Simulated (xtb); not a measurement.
# Run report: OF$_{2}$ (charge +1), geometry relaxation (part 1 of 2)

System: OF$_{2}$, charge +1, multiplicity 2.
Method: GFN1-xTB (xtb 6.7.1).

The geometry comes from this level: PBE0-D4/def2-TZVP.

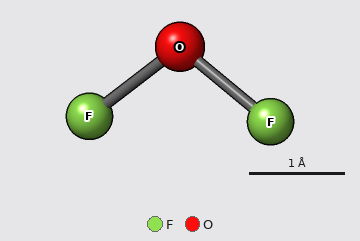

Figure 1. The starting structure (ball-and-stick view, seen at a tilt). Bond lengths as drawn: F–O 1.30 Å.

**Results in brief**

```tsv
quantity	value
outcome	converged
electrons treated	19
total energy	−13.980266 hartree
dispersion energy	−0.000204 hartree
basis functions	12
hardware	1 thread of Intel Xeon (Granite Rapids), 64 GiB of memory available, shared host
peak memory	0.071 GiB
```

**Notes**

The record of the run, not the program, notes: no spin polarisation: high-spin states lie too high.

**Input file (mol.xyz)**
```
3
oxygen(1+), difluoro-
F      0.920200    -0.309010     0.473410
O      0.000640     0.505210     0.055670
F     -0.920840    -0.196190    -0.529090
```

Launched with:
```bash
xtb mol.xyz --gfn 1 --chrg 1 --uhf 1 --opt vtight | tee mol.out
```

**Log**
```
* xtb version 6.7.1
   ID    Z sym.   atoms
    1    9 F      1, 3
    2    8 O      2

           -------------------------------------------------
          |                Calculation Setup                |
           -------------------------------------------------

          program call               : xtb mol.xyz --gfn 1 --chrg 1 --uhf 1 --opt vtight
          coordinate file            : mol.xyz
          omp threads                :                     1

           -------------------------------------------------
          |                 G F N 1 - x T B                 |
           -------------------------------------------------

      * Hamiltonian:
        H0-scaling (s, p, d)           1.850000    2.250000    2.000000
        zeta-weighting                 0.000000
      * Dispersion:
        s8                             2.400000
        a1                             0.630000
        a2                             5.000000
        s9                             0.000000
      * Repulsion:
        kExp                           1.500000
        rExp                           1.000000
      * Coulomb:
        alpha                          2.000000
        third order                    atomic
        anisotropic                    false
      * Halogen bond correction:
        rad-scale                      1.300000
        damping                        0.440000

          ...................................................
          :                      SETUP                      :
          :.................................................:
          :  # basis functions                  12          :
          :  # atomic orbitals                  12          :
          :  # shells                            6          :
          :  # electrons                        19          :
          :  # halogen bonds                     0          :
          :  max. iterations                   250          :
          :  Hamiltonian                  GFN1-xTB          :
          :  restarted?                      false          :
          :  GBSA solvation                  false          :
          :  PC potential                    false          :
          :  electronic temp.          300.0000000     K    :
          :  accuracy                    1.0000000          :
          :  -> integral cutoff          0.2500000E+02      :
          :  -> integral neglect         0.1000000E-07      :
          :  -> SCF convergence          0.1000000E-05 Eh   :
          :  -> wf. convergence          0.2000000E-04 e    :
          :  Broyden damping             0.4000000          :
          :  net charge                          1          :
          :  unpaired electrons                  1          :
          ...................................................

 iter      E             dE          RMSdq      gap      omega  full diag
   1    -13.9754979 -0.139755E+02  0.210E+00    9.19       0.0  T
   2    -13.9825842 -0.708629E-02  0.132E+00    9.17       1.0  T
   3    -13.9848971 -0.231291E-02  0.673E-01    9.18       1.0  T
   4    -13.9849172 -0.201522E-04  0.105E-02    9.18       5.5  T
   5    -13.9849177 -0.413792E-06  0.437E-04    9.18     132.3  T
   6    -13.9849177 -0.775316E-09  0.244E-04    9.18     236.3  T
   7    -13.9849177 -0.552749E-10  0.267E-05    9.18    2162.1  T
   8    -13.9849177 -0.419220E-12  0.759E-11    9.18  100000.0  T

   *** convergence criteria satisfied after 8 iterations ***

         #    Occupation            Energy/Eh            Energy/eV
      -------------------------------------------------------------
         1        2.0000           -1.4527777             -39.5321
       ...           ...                  ...                  ...
         4        2.0000           -1.1820408             -32.1650
         5        2.0000           -1.1775145             -32.0418
         6        2.0000           -1.1703561             -31.8470
         7        2.0000           -1.0715373             -29.1580
         8        2.0000           -1.0573841             -28.7729
         9        2.0000           -1.0443568             -28.4184
        10        1.0000           -0.9666885             -26.3049 (HOMO)
        11                         -0.6293205             -17.1247 (LUMO)
        12                         -0.6011276             -16.3575
      -------------------------------------------------------------
                  HL-Gap            0.3373680 Eh            9.1802 eV
             Fermi-level           -0.9017636 Eh          -24.5382 eV

 SCC (total)                   0 d,  0 h,  0 min,  0.001 sec
 SCC setup                      ...        0 min,  0.000 sec (  4.388%)
 Dispersion                     ...        0 min,  0.000 sec (  1.990%)
 classical contributions        ...        0 min,  0.000 sec (  0.860%)
 integral evaluation            ...        0 min,  0.000 sec ( 22.006%)
 iterations                     ...        0 min,  0.000 sec ( 40.472%)
 molecular gradient             ...        0 min,  0.000 sec ( 24.591%)
 printout                       ...        0 min,  0.000 sec (  5.297%)

         :::::::::::::::::::::::::::::::::::::::::::::::::::::
         ::                     SUMMARY                     ::
         :::::::::::::::::::::::::::::::::::::::::::::::::::::
         :: total energy             -13.979762354708 Eh    ::
         :: gradient norm              0.028143168301 Eh/a0 ::
         :: HOMO-LUMO gap              9.180249771608 eV    ::
         ::.................................................::
         :: SCC energy               -13.984917661865 Eh    ::
         :: -> electrostatic           0.223692312184 Eh    ::
         :: repulsion energy           0.005359791101 Eh    ::
         :: dispersion energy         -0.000204483944 Eh    ::
         :: halogen bond corr.         0.000000000000 Eh    ::
         :: add. restraining           0.000000000000 Eh    ::
         :: total charge               1.000000000000 e     ::
         :::::::::::::::::::::::::::::::::::::::::::::::::::::

      -----------------------------------------------------------
     |                   =====================                   |
     |                        A N C O P T                        |
     |                   =====================                   |
     |               Approximate Normal Coordinate               |
     |                Rational Function Optimizer                |
      -----------------------------------------------------------
      -----------------------------------------------------------
     |                   =====================                   |
     |                        A N C O P T                        |
     |                   =====================                   |
     |               Approximate Normal Coordinate               |
     |                Rational Function Optimizer                |
      -----------------------------------------------------------

          ...................................................
          :                      SETUP                      :
          :.................................................:
          :   optimization level         verytight          :
          :   max. optcycles                   200          :
          :   ANC micro-cycles                  20          :
          :   degrees of freedom                 3          :
          :.................................................:
          :   RF solver                   davidson          :
          :   write xtbopt.log                true          :
          :   linear?                        false          :
          :   energy convergence         0.1000000E-06 Eh   :
          :   grad. convergence          0.2000000E-03 Eh/α :
          :   maxmium RF displ.          1.0000000          :
          :   Hlow (freq-cutoff)         0.1000000E-01      :
          :   Hmax (freq-cutoff)         5.0000000          :
          :   S6 in model hess.         20.0000000          :
          ...................................................

generating ANC from exact Hessian ...
Using Lindh-Hessian (1995)
 Shifting diagonal of input Hessian by    0.0000000000000000
 Lowest  eigenvalues of input Hessian
    0.000000    0.000000    0.000000    0.000000    0.000000    0.000000
    0.328497    1.394025    1.729255
 Highest eigenvalues
    0.000000    0.000000    0.000000    0.328497    1.394025    1.729255

........................................................................
.............................. CYCLE    1 ..............................
........................................................................

 iter      E             dE          RMSdq      gap      omega  full diag
   1    -13.9849177 -0.139849E+02  0.294E-11    9.18       0.0  T
   2    -13.9849177  0.177636E-13  0.182E-11    9.18  100000.0  T
   3    -13.9849177 -0.195399E-13  0.139E-11    9.18  100000.0  T
     SCC iter.                  ...        0 min,  0.000 sec
     gradient                   ...        0 min,  0.000 sec
 * total energy  :   -13.9797624 Eh     change        0.7105427E-14 Eh
   gradient norm :     0.0281432 Eh/α   predicted     0.0000000E+00 (-100.00%)
   displ. norm   :     0.0260631 α      lambda       -0.6403612E-03
   maximum displ.:     0.0197775 α      in ANC's #2, #1, #3, ...

........................................................................
.............................. CYCLE    2 ..............................
........................................................................

 iter      E             dE          RMSdq      gap      omega  full diag
   1    -13.9858790 -0.139859E+02  0.904E-02    9.36       0.0  T
   2    -13.9858790 -0.222583E-07  0.539E-02    9.36       1.1  T
   3    -13.9858790  0.339716E-07  0.354E-03    9.36      16.3  T
   4    -13.9858790 -0.399429E-07  0.598E-05    9.36     966.2  T
   5    -13.9858790 -0.624034E-11  0.499E-05    9.36    1156.3  T
     SCC iter.                  ...        0 min,  0.000 sec
     gradient                   ...        0 min,  0.000 sec
 * total energy  :   -13.9802001 Eh     change       -0.4377904E-03 Eh
   gradient norm :     0.0104214 Eh/α   predicted    -0.3203975E-03 ( -26.81%)
   displ. norm   :     0.0143933 α      lambda       -0.1342777E-03
   maximum displ.:     0.0115985 α      in ANC's #2, #1, #3, ...

........................................................................
.............................. CYCLE    3 ..............................
........................................................................

 iter      E             dE          RMSdq      gap      omega  full diag
   1    -13.9862748 -0.139863E+02  0.531E-02    9.47       0.0  T
   2    -13.9862748 -0.366658E-10  0.319E-02    9.47       1.8  T
   3    -13.9862748  0.286398E-09  0.216E-04    9.47     266.9  T
   4    -13.9862748 -0.272001E-09  0.729E-05    9.47     792.2  T
   5    -13.9862748 -0.398703E-10  0.158E-05    9.47    3656.1  T
     SCC iter.                  ...        0 min,  0.000 sec
     gradient                   ...        0 min,  0.000 sec
 * total energy  :   -13.9802659 Eh     change       -0.6576598E-04 Eh
   gradient norm :     0.0002477 Eh/α   predicted    -0.6715180E-04 (   2.11%)
   displ. norm   :     0.0004893 α      lambda       -0.7530734E-07
   maximum displ.:     0.0004034 α      in ANC's #2, #1, #3, ...
```

Timing: the xtb run behind this (3 atoms in its input) took 0.03 s (wall time) on one thread of Intel Xeon 6975P-C (Granite Rapids). The machine was shared with other jobs.
